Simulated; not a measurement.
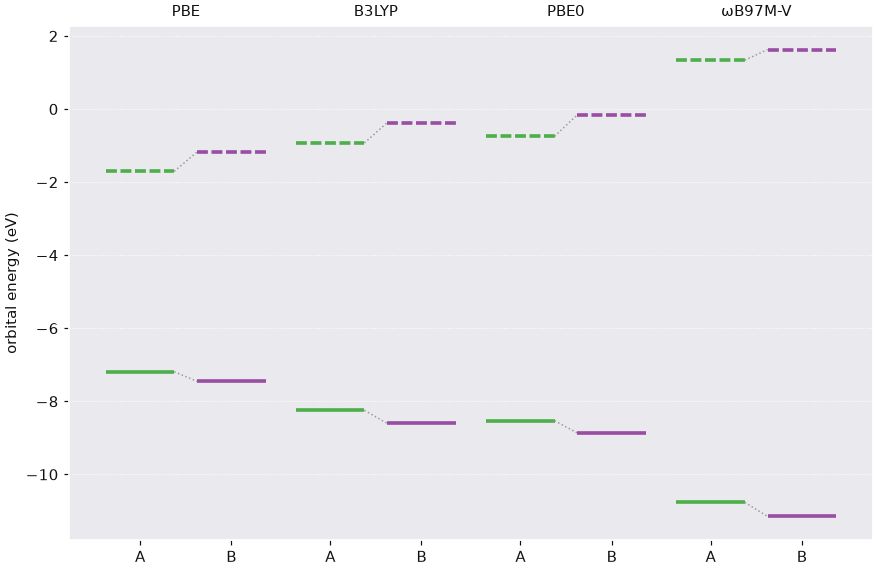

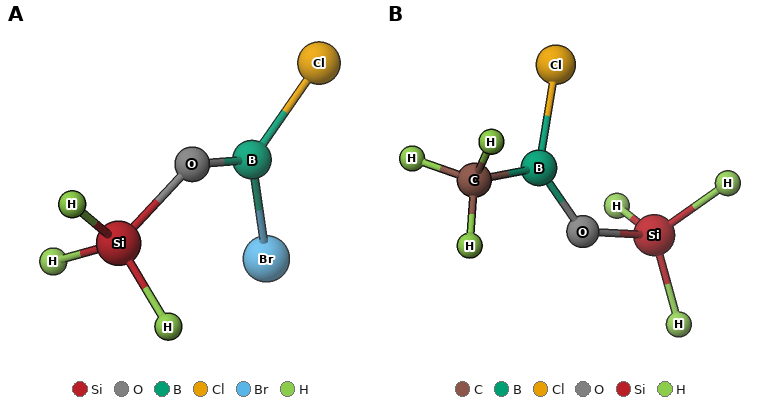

One change: A, BSiH₃OBrCl (SMILES [SiH3]OB(Cl)Br), becomes B, CH₆BClOSi (SMILES CB(Cl)O[SiH3]). Br on B is replaced by CH₃. HOMO (solid) and LUMO (dashed) computed in def2-TZVPP at PBE0-D4/def2-TZVP geometries, both minima by their frequencies, gas phase. Empty levels above zero depend strongly on the basis.

What does the change do to HOMO and LUMO?

PBE: the HOMO falls by 0.27 eV, the LUMO rises by 0.53 eV, and the separation goes from 5.48 to 6.28 eV. B3LYP: the HOMO falls by 0.36 eV, the LUMO rises by 0.56 eV, and the separation goes from 7.32 to 8.24 eV. PBE0: the HOMO falls by 0.34 eV, the LUMO rises by 0.59 eV, and the separation goes from 7.78 to 8.71 eV. ωB97M-V: the HOMO falls by 0.39 eV, the LUMO rises by 0.29 eV, and the separation goes from 12.10 to 12.78 eV.

Do the functionals agree on the effect?

They agree on the direction for both levels; the HOMO shift lies between −0.39 and −0.27 eV and the LUMO shift between 0.29 and 0.59 eV, while the separations themselves differ by up to 6.6 eV between functionals.

Known limits of this run: one conformer of each flexible molecule.
